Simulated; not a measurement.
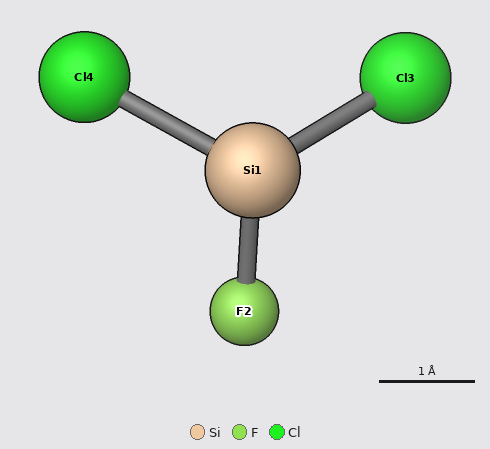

*The input geometry (ball-and-stick view, seen on its broad side; atoms are numbered from 1 in the order of the input).*

Bond lengths as drawn: Cl–Si 2.07 Å and F–Si 1.62 Å.

Run report: SiCl₂F, single-point calculation

System: SiCl₂F, multiplicity 2.
Method: CAM-B3LYP/def2-SVP, UKS.

The geometry was optimised with B3LYP/def2-SVP.

### Input file
```yaml
crystal:
  periodic: [false, false, false]
  atoms:
    - symbol: Si
      position_ang: [0.031626, -0.073312, 0.107335]
    - symbol: F
      position_ang: [-0.974135, 0.175546, 1.354901]
    - symbol: Cl
      position_ang: [-1.095049, -0.805042, -1.469505]
    - symbol: Cl
      position_ang: [0.882157, 1.750207, -0.385231]
basis:
  gaussian:
    orbitals: def2-SVP
magnetization:
  spin_polarized: true
  initial_magnetization: 1
hamiltonian:
  xc: {name: CAM-B3LYP}
```

Hardware: 1 thread of Arm Neoverse V2, 24 GiB of memory available, shared host.

Launched with:
```bash
dft run job.yaml --threads 1 --pin off --max-ram 3480MiB --events-out events.jsonl --progress --plain --runs-dir runs
```

### Log
```
Functional definition: CAM-B3LYP
  name "CAM-B3LYP"
  parameter alpha = 0.19
  parameter beta = 0.46
  parameter omega = 0.33/bohr
  parameter ac = 0.81
  exchange = (1 - alpha - beta)*b88_x + beta*b88_x_sr(omega) + alpha*exact_x + beta*exact_x_lr(omega)
  correlation = (1 - ac)*vwn5_c + ac*lyp_c
611 factors; integrals over basis functions are off by at most 6.8e-4 eV
217 factors; integrals over basis functions are off by at most 5.7e-6 eV
mean field evaluation 1: about -35628.1155 eV, gradient 2.3e1 eV
mean field evaluation 2: about -35626.9731 eV, gradient 3.2e1 eV
mean field evaluation 4: about -35630.2202 eV, gradient 9.6e-1 eV
mean field evaluation 8: about -35630.2514 eV, gradient 1.8e-2 eV
mean field evaluation 16: about -35630.2514 eV, gradient 2.9e-5 eV
mean field -35630.25143248 eV, -1309.3875890917 hartree, gradient 2.9e-5 eV, S^2 0.752192; 0 other end points of the search recorded, 0 dependent functions left out
reference -35630.25152714 eV, -1309.3875925705 hartree; 29, 28 occupied and 39, 40 virtual orbitals, 611 factors
Total energy: -35630.25152714 eV, -1309.3875925705 hartree
```

### Key numbers

- outcome: converged
- total energy: −1309.387593 hartree
- basis functions: 68
- ⟨S²⟩: 0.752
- SCF solution under orbital rotations: stable
- wall time: 2.8 s
- peak memory: 0.18 GiB
